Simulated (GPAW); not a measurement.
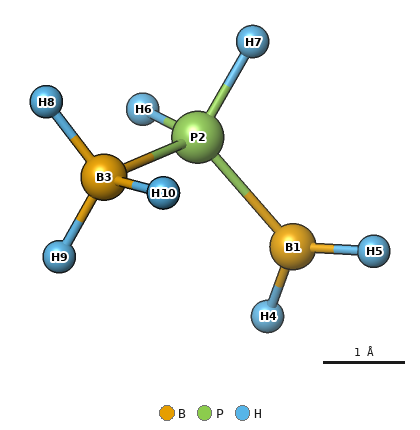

Figure 1. The input geometry (ball-and-stick view, seen at a tilt; atoms are numbered from 1 in the order of the input). Bond lengths as drawn: B–H 1.17 to 1.19 Å, B–P 1.84 to 1.95 Å and H–P 1.38 Å.

B2PH7: property calculation

The run: property calculation of B2PH7, SMILES B[PH2+][BH3-]. Method and program: LDA (PW92)/real-space grid, RKS, scalar-relativistic datasets (GPAW 26.7.0).

The geometry comes from this level: GFN2-xTB.

**Input file (run.py)**
```python
import numpy as np
from ase import Atoms
from ase.units import Bohr, Debye
from gpaw import GPAW

positions_bohr = np.array(
              [[ -2.527641,   0.609304,  -1.891880],
               [  0.289506,   1.351286,  -0.010091],
               [  1.667721,  -1.731084,   1.455996],
               [ -4.498965,   0.505407,  -0.902930],
               [ -2.296849,   0.009354,  -4.001986],
               [ -0.263428,   3.196453,   1.756992],
               [  2.007248,   2.701175,  -1.446377],
               [  3.463207,  -1.047192,   2.621277],
               [  0.001077,  -2.554154,   2.728557],
               [  2.158143,  -3.040550,  -0.309575]])
mol = Atoms(["B", "P", "B", "H", "H", "H", "H", "H", "H", "H"], positions=positions_bohr * Bohr)
mol.center(vacuum=4.5)

calc = GPAW(mode="fd", maxiter=100, h=0.2, xc="LDA", txt="-")
mol.calc = calc

energy = mol.get_potential_energy()
print(f"Energy                  {energy:.5f} eV")
forces = mol.get_forces()
print("Forces (eV/Ang)")
for symbol, f in zip(mol.symbols, forces):
    print(f'{symbol:2} {f[0]:9.4f} {f[1]:9.4f} {f[2]:9.4f}')
dipole = mol.get_dipole_moment() / Debye
print(f"Dipole                  {np.linalg.norm(dipole):.3f} D")
homo, lumo = calc.get_homo_lumo()
print(f"HOMO = {homo:.3f} eV")
print(f"LUMO = {lumo:.3f} eV")
print(f"Gap                     {lumo - homo:.3f} eV")
```

Machine: 1 thread of AMD EPYC (Zen 3), 189 GiB of memory available, shared host.

Launched with:
```bash
OMP_NUM_THREADS=1 python run.py
```

**Log**
```
__  _  _
 | _ |_)|_||  |
 |__||  | ||/\| - 26.7.0

units:  Angstrom and eV
cores:  1
OpenMP: False

Versions:
  Python: 3.12.14
  ASE:    3.29.0
  Numpy:  2.5.5
  Scipy:  1.18.1
  Libxc:  7.0.0

Input parameters:
  mode=FD(),
  h=0.2,
  maxiter=100,
  xc=XC(name='LDA')

Diagonalizing LCAO Hamiltonian
Converting LCAO to fd mode
         .-------------------------------.
        /|                               |
       / |                               |
      /  |                               |
     /   |                               |
    /    |                               |
   /     |                               |
  /      |                               |
 *       |                               |
 |       |            H                  |
 |       |           H    H              |
 |       |            PB H               |
 |       |      H  B   H                 |
 |       |                               |
 |       |         H                     |
 |       .-------------------------------.
 |      /                               /
 |     /                               /
 |    /                               /
 |   /                               /
 |  /                               /
 | /                               /
 |/                               /
 *-------------------------------*

Atoms  # Å, Bohr magnetons
|   | symbol |        x |        y |        z |    initial magnetic moments |
|---|--------|----------|----------|----------|-----------------------------|
| 0 |      B | 5.543180 | 6.431420 | 5.616620 | ( 0.0000,  0.0000,  0.0000) |
| 1 |      P | 7.033950 | 6.824060 | 6.612420 | ( 0.0000,  0.0000,  0.0000) |
| 2 |      B | 7.763270 | 5.192940 | 7.388240 | ( 0.0000,  0.0000,  0.0000) |
| 3 |      H | 4.500000 | 6.376440 | 6.139950 | ( 0.0000,  0.0000,  0.0000) |
| 4 |      H | 5.665310 | 6.113940 | 4.500000 | ( 0.0000,  0.0000,  0.0000) |
| 5 |      H | 6.741350 | 7.800480 | 7.547520 | ( 0.0000,  0.0000,  0.0000) |
| 6 |      H | 7.942940 | 7.538390 | 5.852370 | ( 0.0000,  0.0000,  0.0000) |
| 7 |      H | 8.713400 | 5.554840 | 8.004880 | ( 0.0000,  0.0000,  0.0000) |
| 8 |      H | 6.881320 | 4.757390 | 8.061650 | ( 0.0000,  0.0000,  0.0000) |
| 9 |      H | 8.022790 | 4.500000 | 6.453940 | ( 0.0000,  0.0000,  0.0000) |

Unit cell  # Å
| periodic |         x |         y |         z |   lengths |    angles |
|----------|-----------|-----------|-----------|-----------|-----------|
|       no | 13.213400 |  0.000000 |  0.000000 | 13.213400 | 90.000000 |
|       no |  0.000000 | 12.300480 |  0.000000 | 12.300480 | 90.000000 |
|       no |  0.000000 |  0.000000 | 12.561650 | 12.561650 | 90.000000 |

Number of symmetries: 1
Symmetry operations  # r_c * U_cc + t_c -> r_c
|   | kind |            matrix            |
|---|------|------------------------------|
| 0 |  E   |  1, 0, 0,  0, 1, 0,  0, 0, 1 |

BZ-sampling:
  Number of BZ points: 1
  Number of IBZ points: 1

  Monkhorst-Pack size: [1, 1, 1]
  Monkhorst-Pack shift: [0, 0, 0]

K-points  # in reciprocal-cell coordinates
|   |                                coordinates |     weight |
|---|--------------------------------------------|------------|
| 0 | (  0.00000000,   0.00000000,   0.00000000) | 1.00000000 |

Uniform wave function grid shape: (np.int64(67), np.int64(59), np.int64(63))
Spin-components: 1 (collinear spins)
Bands:           15
Projectors:      36
Spin-degeneracy: 2
Datatype:        float64

  Storage: CPU
  Wave functions: 29_884_680 bytes (29_884_680 per core)

Parallelization:
  kpt:    1
  domain: 1
  band:   1

Density:
  Valence electrons: 18.0
  Components: 1
  Grid points: [68 60 64]
  Charge: 0.0  # |e|

Potential:
  Grid points: [68 60 64]

species:
  B:
    name:    Boron
    Z:       5.0
    valence: 3
    core:    2
    charge:  0.0  # [|e|]
    file:    B.LDA.gz
    compensation charges:
      type: gauss
      rc: 0.20  # [Å]
      lmax: 2
    cutoffs:
      filter: 1.14  # [Å]
      core: 1.42  # [Å]
    projectors
    | kind |    occ | energy [eV] | rcut [Å] |
    |------|--------|-------------|----------|
    |   2s |  2.000 |      -9.383 |    0.635 |
    |   2p |  1.000 |      -3.714 |    0.635 |
    |    s |        |      17.828 |    0.635 |
    |    p |        |      23.498 |    0.635 |
    |    d |        |       0.000 |    0.635 |

    Using partial waves for B as LCAO basis

  P:
    name:    Phosphorus
    Z:       15.0
    valence: 5
    core:    10
    charge:  0.0  # [|e|]
    file:    P.LDA.gz
    compensation charges:
      type: gauss
      rc: 0.30  # [Å]
      lmax: 2
    cutoffs:
      filter: 1.69  # [Å]
      core: 1.81  # [Å]
    projectors
    | kind |    occ | energy [eV] | rcut [Å] |
    |------|--------|-------------|----------|
    |   3s |  2.000 |     -14.015 |    0.953 |
    |   3p |  3.000 |      -5.596 |    0.953 |
    |    s |        |      13.197 |    0.953 |
    |    p |        |      21.615 |    0.953 |
    |    d |        |       0.000 |    0.953 |

    Using partial waves for P as LCAO basis

  H:
    name:    Hydrogen
    Z:       1.0
    valence: 1
    core:    0
    charge:  0.0  # [|e|]
    file:    H.LDA.gz
    compensation charges:
      type: gauss
      rc: 0.15  # [Å]
      lmax: 2
    cutoffs:
      filter: 0.85  # [Å]
      core: 0.53  # [Å]
    projectors
    | kind |    occ | energy [eV] | rcut [Å] |
    |------|--------|-------------|----------|
    |   1s |  1.000 |      -6.353 |    0.476 |
    |    s |        |      20.858 |    0.476 |
    |    p |        |       0.000 |    0.476 |

    Using partial waves for H as LCAO basis

Reference energy: -10682.737084  # eV

eigensolver:
  PPCG
  Converge bands: occupied
  niter=2

density mixing:
  MSR1-Mixer
  Pratt-step length: 0.05
  Maximum mixing coefficient: 0.75
  Old densities: 10
  SVD Regularization: 0.005
  Good broyden scale: 1.0
  Trust region scale: 1.0
  Backstep threshold: 4.0
  History deletion threshold: 6.0
  Fourier metric: weight=20.0, sigma=0.015

occupation numbers:
  # Zero width

FastPoissonSolver using
    Stencil: 6*3+1=19 point O(h^6) finite-difference Laplacian
    FFT axes: []
    FST axes: [np.int64(1), np.int64(2), np.int64(0)]

xc functional:
  name: None
interpolation: tri-quintic # 5. degree polynomial

Initialization done in: 7.718 s

convergence criteria:
- Maximum [total energy] change in last 3 cyles: 0.0005 eV / valence electron
- Maximum integral of absolute [dens]ity change: 0.0001 electrons / valence electron
- Maximum integral of absolute [eigenst]ate change: 4e-08 eV^2 / valence electron
maximum number of iterations: 100

SCF iterations
|iter     |     time |      energy | eigst |  dens |
|---------|----------|-------------|-------|-------|
|iter:   1| 00:00:12 |  -48.962094 | +1.27 |       |
|iter:   2| 00:00:17 |  -48.191729 | +0.18 | -0.48 |
|iter:   3| 00:00:21 |  -43.435776 | +0.55 | -0.51 |
|iter:   4| 00:00:24 |  -43.402469 | -0.20 | -1.21 |
|iter:   5| 00:00:28 |  -43.393732 | -1.25 | -1.57 |
|iter:   6| 00:00:32 |  -43.393630c| -1.97 | -1.84 |
|iter:   7| 00:00:37 |  -43.393742c| -2.88 | -2.60 |
|iter:   8| 00:00:42 |  -43.393765c| -3.59 | -3.03 |
|iter:   9| 00:00:48 |  -43.393770c| -4.28 | -3.71 |
|iter:  10| 00:00:53 |  -43.393771c| -4.88 | -4.12c|
|iter:  11| 00:00:57 |  -43.393771c| -5.51 | -4.62c|
|iter:  12| 00:01:02 |  -43.393771c| -6.10 | -5.03c|
|iter:  13| 00:01:06 |  -43.393771c| -6.72 | -5.46c|
|iter:  14| 00:01:11 |  -43.393771c| -7.31 | -5.66c|
|iter:  15| 00:01:13 |  -43.393771c| -7.68c| -6.33c|

Converged in 15 steps
SCF loop duration: 65.271 s (4.351 s/step)
Energy contributions relative to reference atoms: (reference = -10682.737084)

Energy contributions:
  Kinetic:          52.210089
  Coulomb:         -53.919391
  Zero:             -0.050401
  External:          0.000000
  Xc:              -41.634068
  Entropy:           0.000000
  Spinorbit:         0.000000
  ----------------------------
  Free energy:     -43.393771
  Extrapolated:    -43.393771

dipole moment: (-0.275994, 0.662164, -0.301189)  # |e|*Ang

Fermi level: -5.734
Eigenvalues  # (at kpt = [0.000, 0.000, 0.000])
| band index |      eig [eV] | occ [0-2] |
|------------|---------------|-----------|
|          0 |       -17.654 |     2.000 |
|          1 |       -13.057 |     2.000 |
|          2 |       -12.314 |     2.000 |
|          3 |       -11.029 |     2.000 |
|          4 |        -9.654 |     2.000 |
|          5 |        -9.082 |     2.000 |
|          6 |        -7.822 |     2.000 |
|          7 |        -7.389 |     2.000 |
|          8 |        -7.370 |     2.000 |
|          9 |        -4.098 |     0.000 |
|         10 |        -0.747 |     0.000 |
|         11 |        -0.667 |     0.000 |
|         12 |        -0.052 |     0.000 |
|         13 |         0.024 |     0.000 |
|         14 |         0.768 |     0.000 |

Gap: 3.272 eV
Transition (v -> c):
  (s=0, k=0, n=8, [0.00, 0.00, 0.00]) -> (s=0, k=0, n=9, [0.00, 0.00, 0.00])
No difference between direct/indirect transitions
vacuum-level: 0.000  # V
Energy                  -43.39377 eV

Forces  # eV/Ang
|        x |        y |        z |
|----------|----------|----------|
|  0.04611 |  0.01416 |  0.06598 |  # B    0
|  0.50589 | -0.66124 |  0.46585 |  # P    1
| -0.39356 |  0.07401 | -0.29513 |  # B    2
| -0.61642 | -0.02681 |  0.38480 |  # H    3
|  0.14683 | -0.22739 | -0.71989 |  # H    4
| -0.33266 |  0.48534 |  0.61551 |  # H    5
|  0.52319 |  0.25733 | -0.61015 |  # H    6
|  0.39919 |  0.36305 |  0.22716 |  # H    7
| -0.36710 | -0.10600 |  0.26022 |  # H    8
|  0.09811 | -0.22730 | -0.41103 |  # H    9

Force computation time: 0.171  # s
Forces (eV/Ang)
B     0.0461    0.0142    0.0660
P     0.5059   -0.6612    0.4659
B    -0.3936    0.0740   -0.2951
H    -0.6164   -0.0268    0.3848
H     0.1468   -0.2274   -0.7199
H    -0.3327    0.4853    0.6155
H     0.5232    0.2573   -0.6101
H     0.3992    0.3631    0.2272
H    -0.3671   -0.1060    0.2602
H     0.0981   -0.2273   -0.4110
Dipole                  3.737 D
HOMO = -7.370 eV
LUMO = -4.098 eV
Gap                     3.272 eV
```

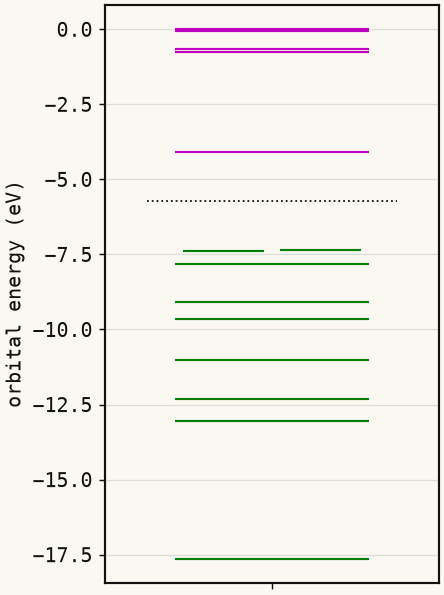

Figure 2. Orbital energies near the frontier; the dotted line parts filled from empty levels, and levels within 0.02 eV of each other stand side by side. Highest filled −7.37 eV, lowest empty −4.10 eV, 3.27 eV apart.

**Key numbers**

```csv
quantity,value
outcome,converged
energy relative to the program's reference atoms,−43.3938 eV
largest force,0.954 eV/Å
HOMO,−7.37 eV
LUMO,−4.10 eV
dipole moment,3.74 D
wall time,75 s
peak memory,0.6 GiB
```
